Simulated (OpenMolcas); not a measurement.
**[AlH3]− (SMILES [AlH3-]): a chain of runs**

Aim: a series of 9 runs (ROHF/pcseg-0, CASSCF(7,7)/pcseg-0, CASPT2(7,7)/pcseg-0, CASPT2[IPEA 0](7,7)/pcseg-0, SC-NEVPT2(7,7)/pcseg-0, PC-NEVPT2(7,7)/pcseg-0, MC-PDFT[tPBE](7,7)/pcseg-0, MRCI(7,7)/pcseg-0, and more) of [AlH3]−. 

The results are computed with OpenMolcas 26.06.

1 further run of the same task is left out (set aside as unsound or not needed).

## (1) Starting point

[AlH3]− has 4 atoms, charge -1, and is taken as a doublet. As SMILES, `[AlH3-]`. The Al1–H4 distance was set to 2.527 Å, away from the relaxed value. At this shape a bond of the SMILES string is far longer than usual.

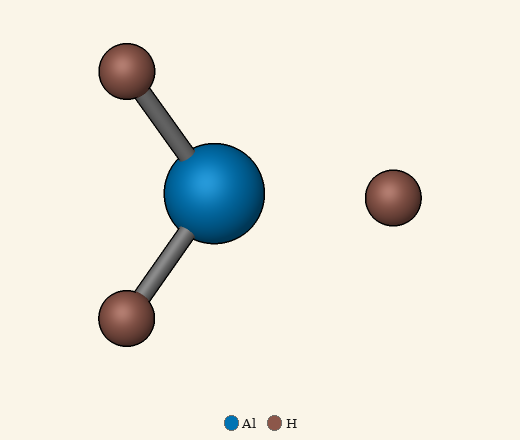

Viewed from a chosen angle; aluminium blue, hydrogen brown.

## (2) The energy at ROHF/pcseg-0 (run 1)

Contents of step1.inp:

```
&GATEWAY
 BASLIB=$CurrDir
 COORD
 4
 angstrom
 Al      -0.761185       0.945780       0.022938
 H       -0.128205       1.244500       1.554638
 H       -1.950235      -0.193430       0.380698
 H        1.039250      -0.525560      -0.967690
 BASIS=pcseg-0
 GROUP=NoSym

&SEWARD

&SCF
 UHF
 CHARGE=-1
 SPIN=2
 PRORBITALS=1 1

&RASSCF
 FILEORB=$Project.UnaOrb
 SPIN=2
 NACTEL=1 0 0
 INACTIVE=8
 RAS2=1
 OUTORBITALS=Canonical
 ORBLISTING=Nothing
```

The basis set pcseg-0 is read from a file made from the Basis Set Exchange's data (not shown).

Run with:

```console
$ export MOLCAS_MEM=1860
$ pymolcas step1.inp > step1.log
```

Standard output:

```text
--- Start Module: gateway ---
[...]
--- Stop Module: gateway /rc=_RC_ALL_IS_WELL_ ---
[...]
      Basis functions           19
[...]
--- Start Module: scf ---
[...]
       Convergence after  17 Iterations
[...]
::    Total SCF energy                               -243.2434878078
[...]
      Total spin, S                                     0.5015573582
[...]
--- Stop Module: scf /rc=_RC_ALL_IS_WELL_ ---
--- Start Module: rasscf ---
[...]
      Number of active orbitals                  1
[...]
      Spin quantum number                      0.5
[...]
      Active orbitals                            1
[...]
      Number of CSFs                             1
[...]
      Number of root(s) required                 1
[...]
      Convergence after 10 iterations
[...]
      printout of CI-coefficients larger than  0.05 for root  1
      energy=    -243.243194
      conf/sym  1     Coeff  Weight
             1  u   1.00000 1.00000
      Natural orbitals and occupation numbers for root  1
      sym 1:   1.000000
      ************************************************************************************************************************
      *                                                    Final results                                                     *
[...]
::    RASSCF root number  1 Total energy:   -243.24319422
[...]
      Total electronic charge=   17.000000
      Total            charge=   -1.000000
[...]
      Dipole Moment (debye):
      Origin of the operator (angstrom)=   -0.7194    0.8681    0.0531
                   X= -3.2311E+00               Y=  3.9932E+00               Z=  1.2842E-01           Total=  5.1383E+00
      Center of Charge (angstrom)
[...]
--- Stop Module: rasscf /rc=_RC_ALL_IS_WELL_ ---
[...]
```

Wall time 3.3 s (1 thread of Intel Xeon Platinum 8259CL at 2.50GHz (Skylake/Cascade Lake), shared host); peak memory 0.37 GiB.

## (3) The energy at CASSCF(7,7)/pcseg-0 (run 2)

Contents of step2.input:

```
>>> EXPORT MOLCAS_PRINT=2

&GATEWAY
  BasLib
  $CurrDir
  Coord
  4
  angstrom
  Al      -0.761185       0.945780       0.022938
  H       -0.128205       1.244500       1.554638
  H       -1.950235      -0.193430       0.380698
  H        1.039250      -0.525560      -0.967690
  Basis
  pcseg-0
  Group
  NoSym

&SEWARD

&RASSCF
  FileOrb
  $CurrDir/step1.RasOrb
  Spin
  2
  Nactel
  7 0 0
  Inactive
  5
  Ras2
  7
  OrbListing
  Nothing
```

The basis set pcseg-0 is read from a file made from the Basis Set Exchange's data (not shown).

Run with:

```console
$ export MOLCAS_MEM=1860
$ pymolcas step2.input > step2.log
```

Standard output:

```text
--- Start Module: gateway ---
[...]
--- Stop Module: gateway /rc=_RC_ALL_IS_WELL_ ---
--- Start Module: seward ---
[...]
      Basis functions           19
--- Stop Module: seward /rc=_RC_ALL_IS_WELL_ ---
--- Start Module: rasscf ---
[...]
      Number of active orbitals                  7
[...]
      Spin quantum number                      0.5
[...]
      Active orbitals                            7
[...]
      Number of CSFs                           784
[...]
      Number of root(s) required                 1
[...]
      Convergence after 14 iterations
[...]
      printout of CI-coefficients larger than  0.05 for root  1
      energy=    -243.295832
      conf/sym  1111111     Coeff  Weight
             1  222u000  -0.96657 0.93425
            17  2202u00  -0.08026 0.00644
            80  220u200  -0.16681 0.02783
           110  202u020  -0.06043 0.00365
           115  202u002  -0.05898 0.00348
           123  ud2u0ud  -0.07312 0.00535
      Natural orbitals and occupation numbers for root  1
      sym 1:   1.979825   1.968475   1.923194   1.006078   0.072753   0.023724   0.025952
      ************************************************************************************************************************
      *                                                    Final results                                                     *
[...]
::    RASSCF root number  1 Total energy:   -243.29583226
[...]
      Total electronic charge=   17.000000
      Total            charge=   -1.000000
[...]
      Dipole Moment (debye):
      Origin of the operator (angstrom)=   -0.7194    0.8681    0.0531
                   X= -2.3952E+00               Y=  3.0221E+00               Z=  2.0094E-02           Total=  3.8562E+00
      Center of Charge (angstrom)
[...]
--- Stop Module: rasscf /rc=_RC_ALL_IS_WELL_ ---
[...]
```

Run time: 2.7 s. Hardware: 1 thread of Intel Xeon Platinum 8259CL at 2.50GHz (Skylake/Cascade Lake), shared host; peak memory 0.37 GiB.

Run 3 isn't shown in full; the table further down has it.

## (4) A single-point energy at CASPT2[IPEA 0](7,7)/pcseg-0 (run 4)

Contents of step4.input:

```
>>> EXPORT MOLCAS_PRINT=2

&GATEWAY
  BASLIB=$CurrDir
  COORD
  4
  angstrom
  Al      -0.761185       0.945780       0.022938
  H       -0.128205       1.244500       1.554638
  H       -1.950235      -0.193430       0.380698
  H        1.039250      -0.525560      -0.967690
  BASIS=pcseg-0
  GROUP=NoSym

&SEWARD

&RASSCF
  FILEORB=$CurrDir/step2.RasOrb
  SPIN=2
  NACTEL=7 0 0
  INACTIVE=5
  RAS2=7
  ORBLISTING=Nothing

&CASPT2
  IPEA=0
  IMAGINARY=0.1
  FROZEN=5
```

The basis set pcseg-0 is read from a file made from the Basis Set Exchange's data (not shown).

Run with:

```console
$ export MOLCAS_MEM=1860
$ pymolcas step4.input > step4.log
```

Standard output:

```text
--- Start Module: gateway ---
[...]
--- Stop Module: gateway /rc=_RC_ALL_IS_WELL_ ---
[...]
      Basis functions           19
[...]
--- Start Module: rasscf ---
[...]
      Number of active orbitals                  7
[...]
      Spin quantum number                      0.5
[...]
      Active orbitals                            7
[...]
      Number of CSFs                           784
[...]
      Number of root(s) required                 1
[...]
      Convergence after  5 iterations
[...]
      printout of CI-coefficients larger than  0.05 for root  1
      energy=    -243.295832
      conf/sym  1111111     Coeff  Weight
             1  222u000   0.96657 0.93425
            17  2202u00   0.08026 0.00644
            80  220u200   0.16681 0.02783
           110  202u020   0.06043 0.00365
           115  202u002   0.05898 0.00348
           123  ud2u0ud   0.07312 0.00535
      Natural orbitals and occupation numbers for root  1
      sym 1:   1.979825   1.968474   1.923196   1.006078   0.072750   0.023724   0.025953
      ************************************************************************************************************************
      *                                                    Final results                                                     *
[...]
::    RASSCF root number  1 Total energy:   -243.29583226
[...]
      Total electronic charge=   17.000000
      Total            charge=   -1.000000
[...]
      Dipole Moment (debye):
      Origin of the operator (angstrom)=   -0.7194    0.8681    0.0531
                   X= -2.3953E+00               Y=  3.0220E+00               Z=  2.0354E-02           Total=  3.8562E+00
      Center of Charge (angstrom)
[...]
--- Stop Module: rasscf /rc=_RC_ALL_IS_WELL_ ---
--- Start Module: caspt2 ---
[...]
 ###    WARNING: User changed nr of frozen orbitals.                         ###
 ###############################################################################
[...]
      E2 (Variational):          -0.0124558347
      Total energy:            -243.3082880995
[...]
      Reference weight:           0.99266
[...]
::    CASPT2 Root  1     Total energy:   -243.30828810
[...]
--- Stop Module: caspt2 /rc=_RC_ALL_IS_WELL_ ---
[...]
```

Run time: 2.6 s. Hardware: 1 thread of Intel Xeon Platinum 8259CL at 2.50GHz (Skylake/Cascade Lake), shared host; peak memory 0.37 GiB.

Runs 5 to 8 aren't shown in full; the table further down has their settings and results.

## (5) A single-point energy at MRACPF(7,7)/pcseg-0 (run 9)

Contents of step9.inp:

```
* AlH3 MR-ACPF
>>> EXPORT MOLCAS_PRINT=2
&GATEWAY
BASLIB=$CurrDir
COORD
4
angstrom
Al      -0.761185       0.945780       0.022938
H       -0.128205       1.244500       1.554638
H       -1.950235      -0.193430       0.380698
H        1.039250      -0.525560      -0.967690
BASIS=pcseg-0
GROUP=NoSym
&SEWARD
&RASSCF
FILEORB=$CurrDir/step2.RasOrb
SPIN=2
NACTEL=7 0 0
INACTIVE=5
RAS2=7
ORBLISTING=Nothing
&MOTRA
LUMORB
FROZEN=5
&GUGA
ELECTRONS=7
SPIN=2
INACTIVE=0
ACTIVE=7
CIALL=1
&MRCI
ACPF
```

The basis set pcseg-0 is read from a file made from the Basis Set Exchange's data (not shown).

Run with:

```console
$ export MOLCAS_MEM=1860
$ pymolcas step9.inp > step9.log
```

Standard output:

```text
--- Start Module: gateway ---
[...]
--- Stop Module: gateway /rc=_RC_ALL_IS_WELL_ ---
[...]
      Basis functions           19
[...]
      Number of active orbitals                  7
[...]
      Spin quantum number                      0.5
[...]
      Active orbitals                            7
[...]
      Number of CSFs                           784
[...]
      Number of root(s) required                 1
[...]
      Convergence after  5 iterations
[...]
      printout of CI-coefficients larger than  0.05 for root  1
      energy=    -243.295832
      conf/sym  1111111     Coeff  Weight
             1  222u000   0.96657 0.93425
            17  2202u00   0.08026 0.00644
            80  220u200   0.16681 0.02783
           110  202u020   0.06043 0.00365
           115  202u002   0.05898 0.00348
           123  ud2u0ud   0.07312 0.00535
      Natural orbitals and occupation numbers for root  1
      sym 1:   1.979825   1.968474   1.923196   1.006078   0.072750   0.023724   0.025953
      ************************************************************************************************************************
      *                                                    Final results                                                     *
[...]
::    RASSCF root number  1 Total energy:   -243.29583226
[...]
      Dipole Moment (debye):
      Origin of the operator (angstrom)=   -0.7194    0.8681    0.0531
                   X= -2.3953E+00               Y=  3.0220E+00               Z=  2.0354E-02           Total=  3.8562E+00
      Center of Charge (angstrom)
[...]
      *** WARNING: Default frozen orbitals is overwritten by user input.
      *** Default values:   2
[...]
--- Start Module: guga ---
[...]
--- Stop Module: guga /rc=_RC_ALL_IS_WELL_ ---
--- Start Module: mrci ---
[...]
       USE THE DEFAULT ACPF G-VALUE GFAC=  0.28571428571428570
[...]
      Total electronic charge=   17.000000
      Total            charge=   -1.000000
[...]
  ACPF State   1     Total energy:   -243.31219822
[...]
--- Stop Module: mrci /rc=_RC_ALL_IS_WELL_ ---
[...]
```

Run time: 8.4 s. Hardware: 1 thread of Intel Xeon Platinum 8259CL at 2.50GHz (Skylake/Cascade Lake), shared host; peak memory 0.37 GiB.

## (6) The series

```
run                        level   active rule  inactive  energy (Eh)  wall time
  1                 ROHF/pcseg-0             –         –  -243.243194      3.3 s
  2          CASSCF(7,7)/pcseg-0  full valence         5  -243.295832      2.7 s
  3          CASPT2(7,7)/pcseg-0  full valence         5  -243.307735      2.7 s
  4  CASPT2[IPEA 0](7,7)/pcseg-0  full valence         5  -243.308288      2.6 s
  5       SC-NEVPT2(7,7)/pcseg-0  full valence         5  -243.306493      2.9 s
  6       PC-NEVPT2(7,7)/pcseg-0  full valence         5  -243.306687      2.9 s
  7   MC-PDFT[tPBE](7,7)/pcseg-0  full valence         5  -243.710577      2.8 s
  8            MRCI(7,7)/pcseg-0  full valence         5  -243.312045      8.7 s
  9          MRACPF(7,7)/pcseg-0  full valence         5  -243.312198      8.4 s
```

## (7) Results

| quantity | value |
| --- | --- |
| run 9, MRACPF(7,7)/pcseg-0: total energy | -243.31220 Eh |

What this shows: Below the ROHF energy at the same shape and in the same basis (pcseg-0): CASSCF(7,7) -52.6 mEh; CASPT2(7,7) -64.5 mEh; CASPT2[IPEA 0](7,7) -65.1 mEh; SC-NEVPT2(7,7) -63.3 mEh; PC-NEVPT2(7,7) -63.5 mEh; MRCI(7,7) -68.9 mEh. Active-space methods hold only the correlation inside their space unless a perturbation or CI step follows. All runs together took 37 s, the longest 8.7 s.
